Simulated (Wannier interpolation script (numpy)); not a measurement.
# Spin Hall conductance of a honeycomb GaSb sheet capped with H on both sides

Honeycomb GaSb sheet capped with H on both sides, a = 4.417 Å in the plane, relaxed without spin–orbit coupling. The run is a PBE calculation with spin–orbit coupling in the unnamed code; Wannier functions (4 × 4 × 1 k-points) carry it to the 136 × 136 × 1 points of the sum, with Fermi occupations at 300 K. The spin points along the normal z, the current along x and the field along y; exchanging x and y turns the sign.

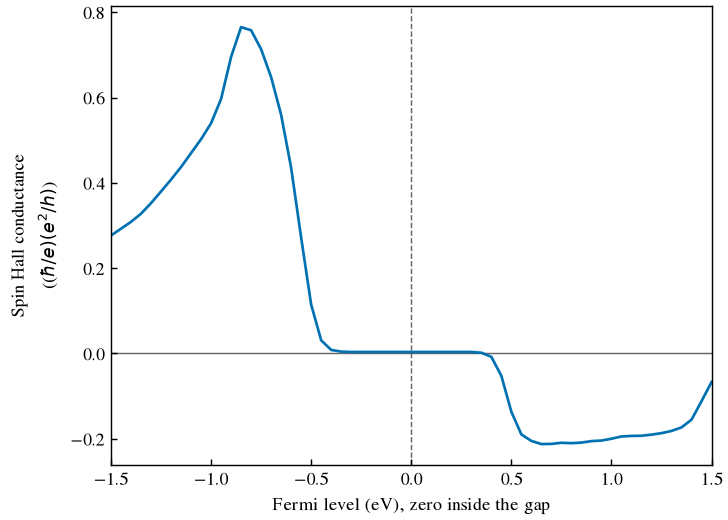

With the Fermi level in the gap the spin Hall conductance is practically zero. The curve lies farthest from zero at −0.85 eV, with 0.77 (ħ/e)(e²/h). Moving along the axis means filling or emptying the same bands, so it only hints at what an alloy would do. The sum holds the intrinsic contribution only, without scattering. Whether such a sheet can be made isn't tested here.

Run time: 2 s on 4 threads of Intel Xeon 6975P-C (Granite Rapids), shared host (Wannier interpolation script, sums over meshes up to 136×136×1, PBE, spin-orbit, GaSbH2, 4 atoms, k-mesh 4×4×1, cutoff 700 eV). The earlier runs whose files it reads are not counted.
